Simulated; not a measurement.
# Calculations on WH6OClF

**1. Relaxation**

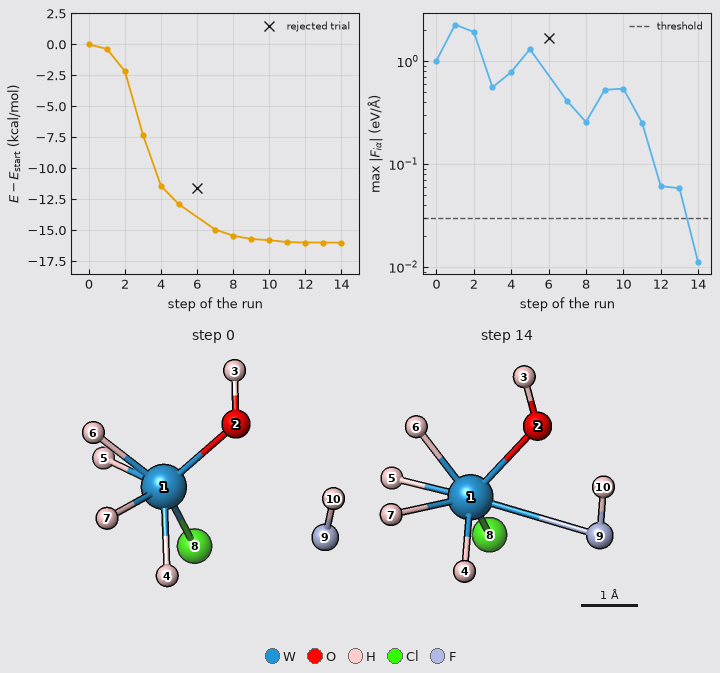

First and last geometry of a relaxation of WH6OClF, with the history of the run. Style: ball-and-stick. Shown from a free direction.

The run was meant to prepare an end point of a later path (reaction) calculation, from a guessed geometry; whether the relaxed structure still is that end point isn't judged here.

Theory: RKS PBE0/def2-SVP. Set-up: no spin polarisation; force threshold 0.03 eV/Å; at most 50 steps.

### Read the history and describe the run.

It converged. Over 13 accepted moves (14 points after the start) the energy falls by 16.0 kcal/mol. The largest force component goes from 1 to 0.011 eV/Å. The line search rejected the trial step at point 6 of the run, counted from 0. The atom that moves furthest after the best rigid fit is H6 (0.57 Å). Largest moves by element: H 0.57 Å, F 0.33 Å, W 0.31 Å, Cl 0.30 Å, O 0.18 Å. Some distances before and after: W1–H10 3.168 → 2.482 Å, W1–F9 3.062 → 2.449 Å, W1–Cl8 2.348 → 2.301 Å, W1–H6 1.692 → 1.662 Å. New bonds form, among them: W1–F9 (3.06 → 2.45 Å). Bond angles that change, for instance: H5–W1–H7 101.9° → 61.6°, H4–W1–Cl8 76.7° → 110.3°, O2–W1–H6 92.1° → 75.9°.

Limits of the set-up: the start holds two separate molecules, 2.2 Å apart at their closest, whose relative position is a soft coordinate and is computed without a dispersion correction.

**2. Relaxation**

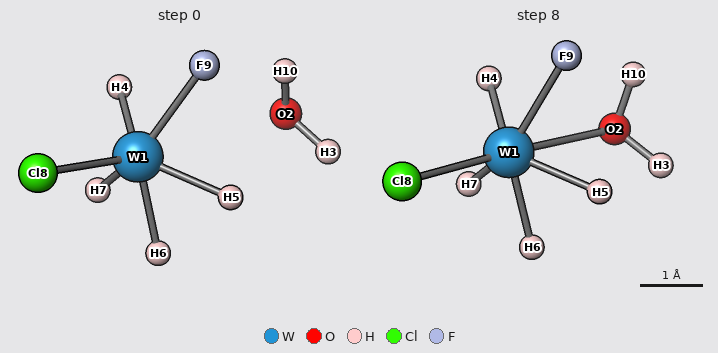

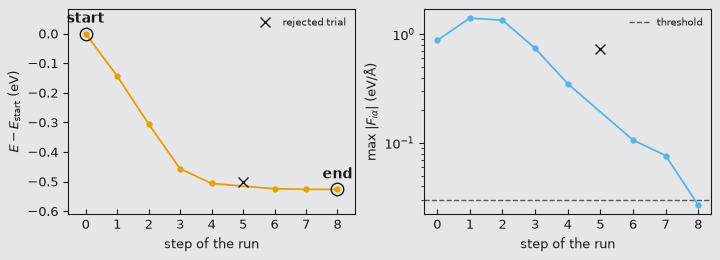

First and last geometry of a relaxation of WH$_{6}$OClF, with the history of the run. A ball-and-stick model, seen at a tilt.

The run was meant to prepare an end point of a later path (reaction) calculation, from a guessed geometry; whether the relaxed structure still is that end point isn't judged here.

Method: RKS PBE0/def2-SVP.

The input:
```yaml
crystal:
  periodic: [false, false, false]
  atoms:
    - { symbol: W, position_ang: [0.195258, 0.175897, -0.497134] }
    - { symbol: O, position_ang: [0.225868, 0.100763, 2.623058] }
    - { symbol: H, position_ang: [-0.563288, 0.608416, 2.846933] }
    - { symbol: H, position_ang: [1.385143, -0.752746, 0.212777] }
    - { symbol: H, position_ang: [-0.867028, 1.16725, 0.327855] }
    - { symbol: H, position_ang: [-1.377437, -0.380192, -0.255022] }
    - { symbol: H, position_ang: [-0.103679, -1.466773, -0.266286] }
    - { symbol: Cl, position_ang: [0.368053, 0.463443, -2.700818] }
    - { symbol: F, position_ang: [1.293359, 1.446282, 0.374547] }
    - { symbol: H, position_ang: [0.87165, 0.79126, 2.347489] }
basis:
  gaussian: { orbitals: def2-SVP }
hamiltonian:
  xc: pbe0
relax:
  f_tol: 0.03
  max_steps: 50
```

Launched with:
```bash
dft run input.yaml --threads 2 --pin off --max-ram 3072MiB --backend cpu --events-out ev --progress --plain --runs-dir out
```

Q: Did the run converge, and what did it change?

A: It converged. O2 moves most after the best rigid fit: 0.61 Å. By element the largest moves are O 0.61 Å, H 0.50 Å, Cl 0.28 Å, F 0.22 Å, W 0.22 Å. Among the contacts that change: W1–O2 3.121 → 2.335 Å, W1–H3 3.456 → 2.820 Å, W1–H10 2.988 → 2.686 Å, W1–F9 1.892 → 1.950 Å. New bonds form, among them: W1–O2 (3.12 → 2.34 Å). Bond angles that change, for instance: H7–W1–Cl8 106.0° → 99.7°, H5–W1–H7 113.4° → 118.8°, H4–W1–H5 125.0° → 129.8°. The energy falls by 0.526 eV in 7 accepted moves (8 points after the start). Largest force component: 0.88 eV/Å at the start, 0.027 eV/Å at the end. The line search rejected the trial step at point 5 of the run, counted from 0.

**3. Path**

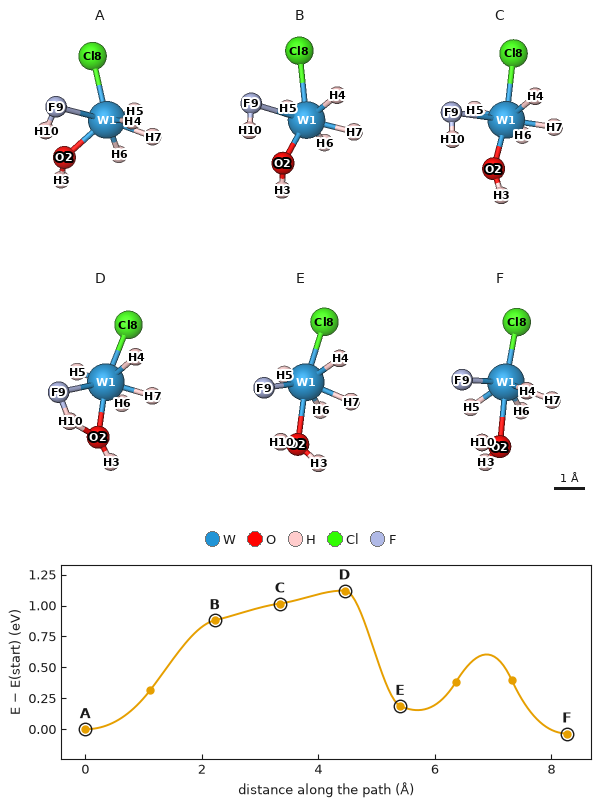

A search for the minimum-energy path of WH₆OClF by the nudged elastic band. Images are numbered from 0 (start) to 8 (end). Frames A to F are images 0, 2, 3, 4, 5, 8. Style: ball-and-stick. Shown at a tilt.

All numbers below come from RKS PBE0/def2-SVP. Set-up: 7 movable images; climbing image; force threshold 0.05 eV/Å; iteration limit 60; starting path through a guess of the saddle point.

What happens along the path, and what is the barrier?

The path has more than one stage, and so few images may leave a stage unresolved. Breaking: F9–H10 (0.96 → 1.06 at the top → 2.27 Å). Forming: O2–H10 (1.63 → 1.32 at the top → 0.97 Å). Forward barrier 1.12 eV, backward barrier 1.16 eV, with image 4 at the top; the reaction energy is −0.04 eV. The profile has 2 maxima (images 4, 7) with a dip at image 5 (+0.19 eV), so the process runs in steps. The band converged in 29 iterations. The largest component of the band force went from 31 to 0.035 eV/Å. The climbing image converged on the top of the path. Its vibrational analysis gives one imaginary mode (449i cm⁻¹), as a transition state must have.

Cost: 10 min on 2 threads of Arm Neoverse V2, with other jobs on the host, peak memory 0.25 GiB.
